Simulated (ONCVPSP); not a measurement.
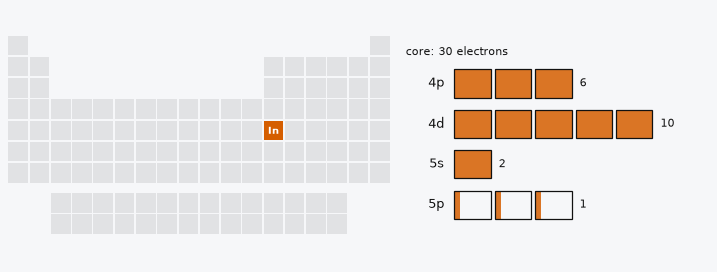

*Left, the place of indium in the periodic table; right, the valence shells of the reference configuration: a box for each of the 2l + 1 orbitals, shaded by the share of the shell that is filled, with the electron count at the right.*

# Pseudopotential generation, with input and output: In

- system: indium (In, Z = 49), core [Ar] 3d10 4s2, reference valence 4p6 4d10 5s2 5p1, valence charge 19.
- method: ONCV potential, LDA (Perdew-Zunger), scalar-relativistic, made with ONCVPSP 4.0.1

## Input file
```
# ATOM AND REFERENCE CONFIGURATION
# atsym  z   nc   nv     iexc    psfile
  In 49.00    7    4        3      upf
#
#   n    l    f
    1    0    2.00
    2    0    2.00
    2    1    6.00
    3    0    2.00
    3    1    6.00
    3    2   10.00
    4    0    2.00
    4    1    6.00
    4    2   10.00
    5    0    2.00
    5    1    1.00
#
# PSEUDOPOTENTIAL AND OPTIMIZATION
# lmax
    2
#
#   l,   rc,      ep,       ncon, nbas, qcut
    0    2.05    0.00    5    8    3.80
    1    1.75    0.00    4    7    6.90
    2    1.80    0.00    4    9    8.90
#
# LOCAL POTENTIAL
# lloc, lpopt,  rc(5),   dvloc0
    4    2    1.25   -1.00
#
# VANDERBILT-KLEINMAN-BYLANDER PROJECTORs
# l, nproj, debl
    0    2    1.00
    1    2    3.20
    2    2    3.40
#
# MODEL CORE CHARGE
# icmod, fcfact, rcfact
    3    3.10    1.30
#
# LOG DERIVATIVE ANALYSIS
# epsh1, epsh2, depsh
   -4.00    5.00    0.02
#
# OUTPUT GRID
# rlmax, drl
    6.00    0.01
#
# TEST CONFIGURATIONS
# ncnf
    4
# nvcnf
#   n    l    f
    4
    4    1    6.00
    4    2   10.00
    5    0    2.00
    5    1    0.00
#
    4
    4    1    6.00
    4    2   10.00
    5    0    1.00
    5    1    0.00
#
    4
    4    1    6.00
    4    2   10.00
    5    0    0.00
    5    1    0.00
#
    4
    4    1    6.00
    4    2   10.00
    5    0    0.00
    5    1    3.00
#
```

Command:
```bash
oncvpsp.x < In.dat > In.out
```

## The program's output (extracts)
```
ONCVPSP  (Optimized Norm-Conservinng Vanderbilt PSeudopotential)
scalar-relativistic version 4.0.1

#   n    l    f        energy (Ha)
    1    0    2.00    -1.0187340E+03
    2    0    2.00    -1.5256767E+02
    2    1    6.00    -1.3702337E+02
    3    0    2.00    -2.8931454E+01
    3    1    6.00    -2.3840750E+01
    3    2   10.00    -1.5912941E+01
    4    0    2.00    -4.3901324E+00
    4    1    6.00    -2.8681265E+00
    4    2   10.00    -6.8762377E-01
    5    0    2.00    -3.1187459E-01
    5    1    1.00    -9.9333774E-02

Reference configufation results
  iterations    23
  all-electron total energy (Ha)   -5.87644588D+03

Begin loop to  construct optimized pseudo wave functions
and semi-local pseudopoentials for all angular momenta

   Wellstate for l =  0  n =  6
     eigenvalue =   0.6881
     asymptotic potential =   1.1881
     half-point radius =  4.0895

Calculating optimized projector #   1

 for l=   0

    Fraction of norm inside rc  0.311526
    Optimizing pswf for qcut=   3.80 a_B^-1,  ecut=   7.23 Ha
    Residual kinetic energy error=  4.80D-04 Ha

    Energy error per electron        Cutoff
         Ha          eV             Ha
         0.01000     0.27211        3.64
         0.00100     0.02721        5.62
         0.00010     0.00272       32.84
         0.00001     0.00027       40.21

Calculating optimized projector #   2

 for l=   0

    Fraction of norm inside rc  0.197065
    Optimizing pswf for qcut=   3.80 a_B^-1,  ecut=   7.23 Ha
    Residual kinetic energy error=  8.41D-04 Ha

    Energy error per electron        Cutoff
         Ha          eV             Ha
         0.01000     0.27211        5.08
         0.00100     0.02721        7.03
         0.00010     0.00272        9.01
         0.00001     0.00027       43.78

Calculating optimized projector #   1

 for l=   1

    Fraction of norm inside rc  0.980324
    Optimizing pswf for qcut=   6.91 a_B^-1,  ecut=  23.85 Ha
    Residual kinetic energy error=  5.67D-05 Ha

    Energy error per electron        Cutoff
         Ha          eV             Ha
         0.01000     0.27211       16.41
         0.00100     0.02721       19.96
         0.00010     0.00272       23.27
         0.00001     0.00027       45.03

Calculating optimized projector #   2

 for l=   1

    Fraction of norm inside rc  0.054224
    Optimizing pswf for qcut=   6.91 a_B^-1,  ecut=  23.85 Ha
    Residual kinetic energy error=  9.26D-06 Ha

    Energy error per electron        Cutoff
         Ha          eV             Ha
         0.01000     0.27211       12.02
         0.00100     0.02721       16.81
         0.00010     0.00272       20.63
         0.00001     0.00027       23.79

   Wellstate for l =  2  n =  6
     eigenvalue =   2.7124
     asymptotic potential =   3.2124
     half-point radius =  3.1402

Calculating optimized projector #   1

 for l=   2

    Fraction of norm inside rc  0.884452
    Optimizing pswf for qcut=   8.91 a_B^-1,  ecut=  39.67 Ha
    Residual kinetic energy error=  7.42D-07 Ha

    Energy error per electron        Cutoff
         Ha          eV             Ha
         0.01000     0.27211       23.96
         0.00100     0.02721       29.08
         0.00010     0.00272       32.95
         0.00001     0.00027       36.44

Calculating optimized projector #   2

 for l=   2

    Fraction of norm inside rc  0.180797
    Optimizing pswf for qcut=   8.91 a_B^-1,  ecut=  39.67 Ha
    Residual kinetic energy error=  6.41D-06 Ha

    Energy error per electron        Cutoff
         Ha          eV             Ha
         0.01000     0.27211       24.79
         0.00100     0.02721       30.59
         0.00010     0.00272       35.01
         0.00001     0.00027       39.21

Construct Vanderbilt / Kleinmman-Bylander projectors

B matrix Hermiticity error, ll=   0
   1   2    6.2014E-05

  Orthonormal projector coefficients  1.3162E+01  3.3080E+00

B matrix Hermiticity error, ll=   1
   1   2    2.6515E-04

  Orthonormal projector coefficients -1.1129E+00  1.0883E+00

B matrix Hermiticity error, ll=   2
   1   2   -4.3671E-04

  Orthonormal projector coefficients -3.1093E+00 -6.3602E-01

Model core correction analysis
  based on d2Exc/dn_idn_j

d2excae - all-electron derivatives

   -2.792603D-02   -2.166530D-02   -2.883785D-03   -1.153081D-03
   -2.166537D-02   -2.027639D-02   -6.793212D-03   -3.000654D-03
   -2.883739D-03   -6.792662D-03   -2.378968D-02   -1.939860D-02
   -1.153081D-03   -3.000404D-03   -1.939424D-02   -2.462423D-02

d2excps - pseudofunction derivatives with no core correction

   -3.697381D-02   -2.606747D-02   -2.765847D-03   -1.573057D-03
   -2.606771D-02   -2.392380D-02   -7.280876D-03   -3.147420D-03
   -2.765801D-03   -7.280339D-03   -2.400937D-02   -1.940083D-02
   -1.573089D-03   -3.147174D-03   -1.939648D-02   -2.465435D-02

rms 2nd derivative error    2.903383E-03

rmatch, rhocmatch    0.6007   27.9180

Teter function model core charge with specified parameters

d2excps - pseudofunction derivatives with core correction

   -3.187688D-02   -2.419843D-02   -2.746204D-03   -1.325508D-03
   -2.419853D-02   -2.309269D-02   -7.269629D-03   -3.064328D-03
   -2.746156D-03   -7.269091D-03   -2.400901D-02   -1.940007D-02
   -1.325514D-03   -3.064080D-03   -1.939571D-02   -2.464189D-02

rms 2nd derivative error    1.520324E-03

Pseudoatom total energy -146.658303

Diagnostic tests using Vanderbilt-Kleinman-Bylander pseudopotentials
  1 or more projectors used as specified by nproj input data

   l    rcore       rmatch      e in        delta e   norm test  slope test

   0   2.0599209   2.1224646  -0.3118746  -0.0000009   1.0000299   0.9999027
run_diag: lschvkbbe ERROR   2   1   0  60  6.88125414E-01  5.69312873E-01
   0   2.0599209   2.1224646   0.6881254  -0.1188125   0.0937919   0.1178740

   1   1.7526899   1.8059053  -2.8681265   0.0000125   1.0001939   1.0001827
   1   1.7526899   1.8059053  -0.0993338   0.0000031   1.0000356   1.0000253

   2   1.8059053   1.8607365  -0.6876238  -0.0000039   1.0001312   1.0001409
   2   1.8059053   1.8607365   2.7123762   0.0000573   1.0001666   1.0001666

 Testing for bound ghosts
   n   l    E NL Schr. Eq   E Basis Diag.   E Cutoff

       0                       -2.023443     61.37  WARNING - GHOST(-)
   1   0       -0.311875       -0.307304     61.37

   2   1       -2.868114       -2.868113     73.35
   3   1       -0.099331       -0.035101     73.35

   3   2       -0.687628       -0.687553    136.24

 Testing for highly-localized positive-energy ghosts
       l    <radius>/rc     E Basis Diag.   E Cutoff

       0        0.953085       14.377062     61.37  WARNING - GHOST(+)

Test configuration 0

   n   l     f        eae           eps        diff
   1   0  2.0000-1018.73400488
   2   0  2.0000 -152.56766628
   2   1  6.0000 -137.02337375
   3   0  2.0000  -28.93145366
   3   1  6.0000  -23.84075009
   3   2 10.0000  -15.91294082
   4   0  2.0000   -4.39013242
   4   1  6.0000   -2.86812653   -2.86811402    1.25D-05
   4   2 10.0000   -0.68762377   -0.68762771   -3.95D-06
   5   0  2.0000   -0.31187459   -0.31187546   -8.76D-07
   5   1  1.0000   -0.09933377   -0.09933064    3.13D-06

    Total energies and differences
      AE_ref= -5.87644588D+03  AE_tst= -5.87644588D+03  dif=  0.00D+00
      PS_ref= -1.46658303D+02  PS_tst= -1.46658303D+02  dif=  8.53D-13
      PSP excitation error= -8.53D-13

Test configuration 1

   n   l     f        eae           eps        diff
   1   0  2.0000-1019.01354268
   2   0  2.0000 -152.84560382
   2   1  6.0000 -137.30151117
   3   0  2.0000  -29.20926530
   3   1  6.0000  -24.11857741
   3   2 10.0000  -16.19068006
   4   0  2.0000   -4.66806934
   4   1  6.0000   -3.14616849   -3.14741722   -1.25D-03
   4   2 10.0000   -0.96475373   -0.96526735   -5.14D-04
   5   0  2.0000   -0.56255702   -0.56248466    7.24D-05

    Total energies and differences
      AE_ref= -5.87644588D+03  AE_tst= -5.87624028D+03  dif=  2.06D-01
      PS_ref= -1.46658303D+02  PS_tst= -1.46452659D+02  dif=  2.06D-01
      PSP excitation error= -5.11D-05

Test configuration 2

psatom: WARNING lschvkbb convergence error n,l,iter=   1   0  33
ea(ii),et,emin,emax -6.301421E-01 -6.423523E-01 -6.423523E-01 -6.423523E-01
run_config: WARNING for fully non-local PS atom, stg. 1
 WARNING no output for configuration 3

Test configuration 3

psatom: WARNING lschvkbb convergence error n,l,iter=   3   1   5
ea(ii),et,emin,emax -1.177277E-01 -1.295005E-01 -1.295005E-01 -1.295005E-01
run_config: WARNING for fully non-local PS atom, stg. 1
 WARNING no output for configuration 4

Test configuration 4

   n   l     f        eae           eps        diff
   1   0  2.0000-1018.85072845
   2   0  2.0000 -152.68175638
   2   1  6.0000 -137.13733772
   3   0  2.0000  -29.04716405
   3   1  6.0000  -23.95639626
   3   2 10.0000  -16.02830607
   4   0  2.0000   -4.50675906
   4   1  6.0000   -2.98453508   -2.97617805    8.36D-03
   4   2 10.0000   -0.79951789   -0.79626791    3.25D-03
   5   1  3.0000   -0.14676341   -0.14678029   -1.69D-05

    Total energies and differences
      AE_ref= -5.87644588D+03  AE_tst= -5.87599891D+03  dif=  4.47D-01
      PS_ref= -1.46658303D+02  PS_tst= -1.46210376D+02  dif=  4.48D-01
      PSP excitation error= -9.67D-04
```

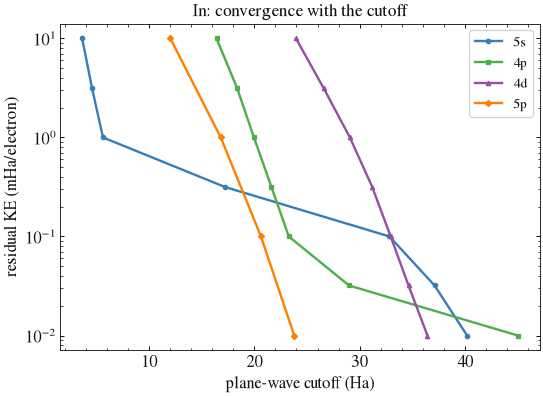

*Residual kinetic energy of the pseudo-waves (the first of each channel, and further valence shells) beyond the plane-wave cutoff, as the generator prints it.*

- Hardest wave at 1 mHa per electron: 4d, with rc = 1.80 bohr and qcut = 8.9 1/bohr. The optimisation minimises, but can't always remove, the kinetic energy above qcut²/2 = 39.6 Ha, and a larger rc would as a rule soften the wave at some cost in transferability.
- Cutoffs for the occupied states: 29 Ha for 1 mHa and 33 Ha for 0.1 mHa per electron. The first is set by 4d.
- Cutoffs for 1 mHa per electron: 4d: 29 Ha; 4p: 20 Ha; 5p: 17 Ha; 5s: 5.6 Ha. The potential isn't sound: its ghost test gives GHOST(-) flagged for s at -55.1 eV; no localised positive-energy state flagged (flags above 300 eV left out).

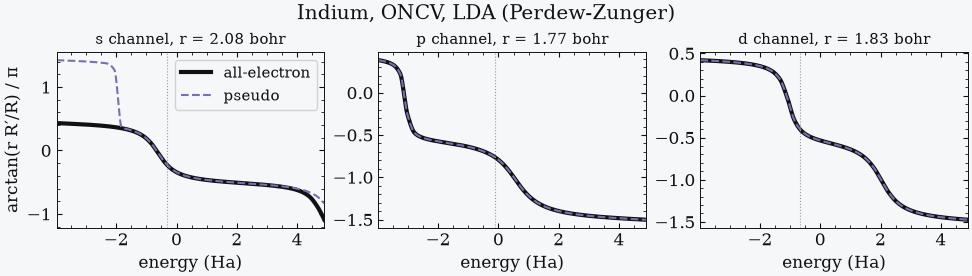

*Unwrapped phase arctan(r R′/R) in units of π against energy, all-electron (solid) and pseudo (dashed); the pseudo phase is matched to the all-electron one at the reference energy. Here R(r) is the radial function. A near-vertical step is a level narrower than the spacing of the points behind the curves. The dotted line marks the reference energy of the channel. Not drawn: f: not judged.*

- Ghost states: Going away from the reference energies, the phases part by more than π/2 in: s at about -2.0 Ha (below its reference energy, pseudo phase higher, at the flagged ghost). Such a step is either a state that only one of the two atoms has or an ordinary level shifted in energy. The separate test gives: GHOST(-) flagged for s at -55.1 eV; no localised positive-energy state flagged (flags above 300 eV left out).
- Range over which the phases agree within 0.05 rad: s: between about -1.9 and 3.9 Ha; p: over the whole range drawn; d: over the whole range drawn.

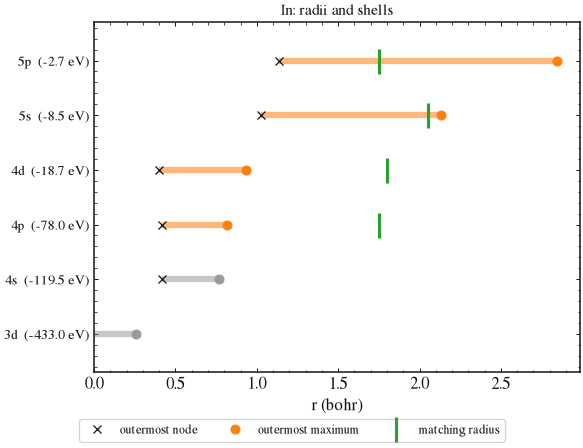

*Outer shells of the all-electron reference atom: each bar runs from the outermost node (or the nucleus) to the outermost maximum of u(r); the tick is the radius chosen for the pseudo-wave. Shells without a tick have no pseudo-wave of their own. Levels, nodes and maxima are from ld1.x, scalar-relativistic.*

- Radii against the shells: 4p: 1.75 bohr, outside the maximum; 4d: 1.80 bohr, outside the maximum; 5s: 2.05 bohr, between node and maximum; 5p: 1.75 bohr, between node and maximum.

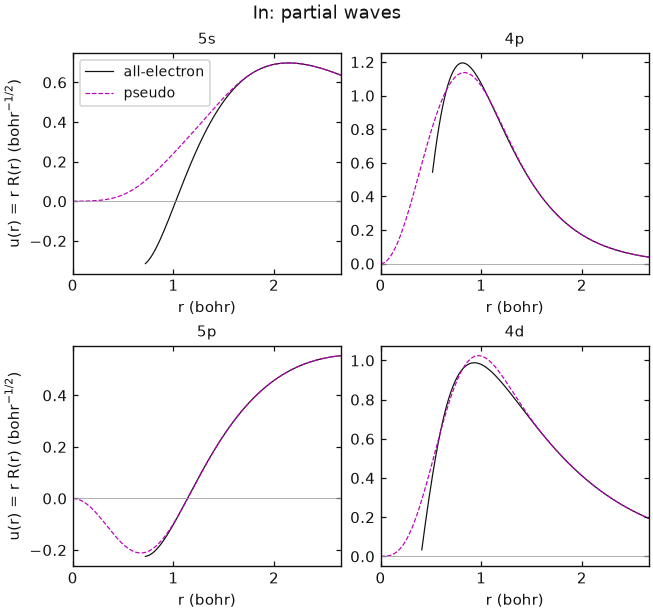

*Partial waves u(r) = r R(r), all-electron (solid) and pseudo (dashed). The innermost oscillations of some all-electron curves aren't drawn. Reference configuration 4p6 4d10 5s2 5p1.*

- Matching radii: 5s at 2.05 bohr; 4p at 1.75 bohr; 5p at 1.75 bohr; 4d at 1.80 bohr. The curves merge smoothly, so the plot gives these only roughly.
- Nodes of the pseudo-waves: 5s has no node; 4p has no node; 5p has a node at about 1.1 bohr; 4d has no node. A node in 5p is expected, since a lower shell of the same l is also in the valence and the two must stay orthogonal.
- Cutoffs needed: 29 Ha (loose) and 33 Ha (tight), as the cutoffs at which the residual kinetic energy of the hardest occupied pseudo-wave falls to 1 and 0.1 mHa per electron.

## Results in brief

- outcome: generated, with a ghost state
- cutoffs needed: 29 Ha and 33 Ha (the cutoffs at which the residual kinetic energy of the hardest occupied pseudo-wave falls to 1 and 0.1 mHa per electron)
- ghost test: GHOST(-) flagged for s at -55.1 eV; no localised positive-energy state flagged (flags above 300 eV left out)
- configuration tests: 2 of 4 tests not solved
- rms error of d²Exc/dni dnj: 2.90 mHa without and 1.52 mHa with the model core
- largest excitation error among the tests solved: -26 meV (all-electron minus pseudo) for 4p6 4d10 5s0 5p3
- range over which the phases arctan(r R′/R) at the test radius agree within 0.05 rad (a looser test near the poles than one of phase shifts): s: between about -1.9 and 3.9 Ha; p: over the whole range computed; d: over the whole range computed; f: not judged, local potential alone
- hardware: 1 CPU thread, shared host
- wall time: 3.4 s

## Remarks

The potential has a bound ghost state, so it can't be used as it stands. Warnings of the program, in the generation or the tests: psatom: WARNING lschvkbb convergence error n,l,iter= 1 0 33; psatom: WARNING lschvkbb convergence error n,l,iter= 3 1 5.
